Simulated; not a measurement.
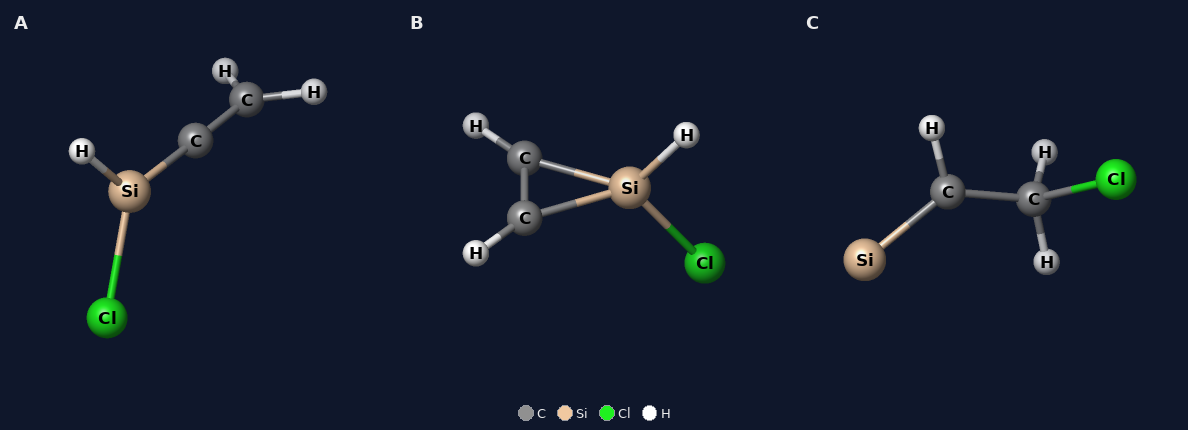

3 stationary structures of one formula. Geometries: PBE0-D4/def2-TZVP. Electronic energies: r2SCAN-D4/def2-TZVPP, without zero-point energy. No frequency run is at hand to confirm each as a minimum. Each is one conformer, not always the lowest.

Question: Rank them by energy, lowest first.

Answer: B is lowest (Cs); A lies 0.806 eV above it (Cs), C lies 2.044 eV above it (C1).

Run times: 3 timed runs behind this (r2SCAN-D4/def2-TZVPP; inputs of 7 atoms) took 1.4 to 1.5 s of wall time each, on 2 threads of AMD EPYC 9R45. The hosts were shared with other jobs. The program was a development build.
